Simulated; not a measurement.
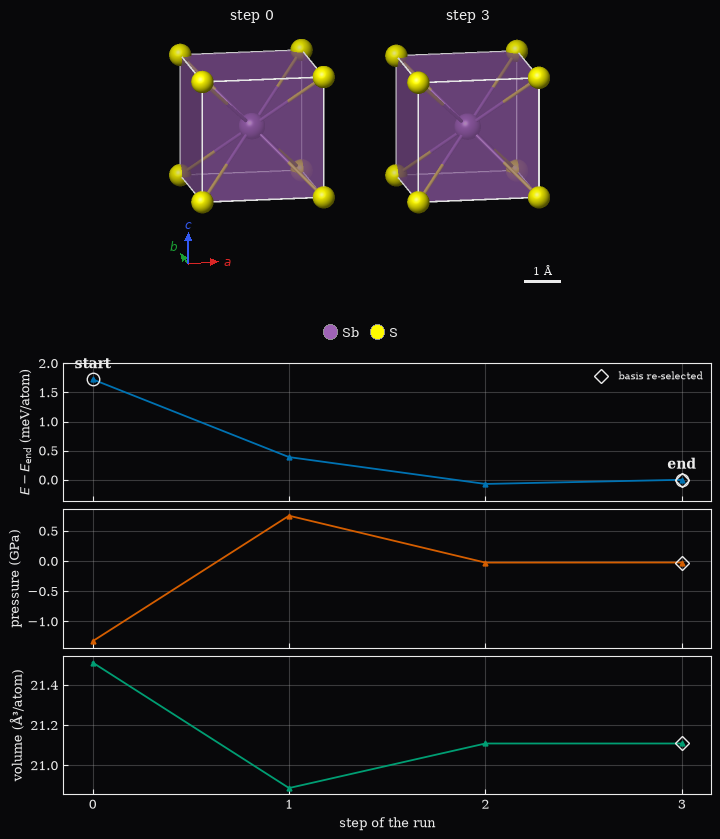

First and last geometry of a relaxation of crystalline SbS (a generated structure, set up in Pm-3m) (coarse preliminary run), with the history of the run. Style: polyhedral. Shown: the cell of the calculation, slightly off an axis.

All numbers below come from an electronic-structure code, DFT PBE, scalar-relativistic, plane waves, PAW. (plane-wave cutoff 420 eV; k-point mesh 6 × 6 × 6; occupations gaussian; smearing width 0.1 eV; no spin polarisation; cell and atoms relaxed; force threshold 0.04 eV/Å; at most 70 steps)

Read the history and describe the run.

Answer. It converged. After 2 accepted moves (3 points after the start) the energy has fallen by 1.7 meV per atom. All forces vanish by symmetry, so only the cell relaxes. The pressure goes from −1.33 to −0.02 GPa. At 1 point the geometry stayed and the basis and grid were re-selected for the new cell (energy shift of 0.1 meV per atom at most each time). No atom moves by more than 0.005 Å relative to the cell. The drawn cell changes as follows: a = b = c 3.504 → 3.482 Å (−0.6 %); the volume changes by −1.9 %. Some distances before and after: S–Sb 3.035 → 3.016 Å. The space group stays Pm-3m (No. 221). The run took 6.9 s on 1 thread of AMD EPYC (Zen 3), with other jobs on the host, peak memory 0.32 GiB.
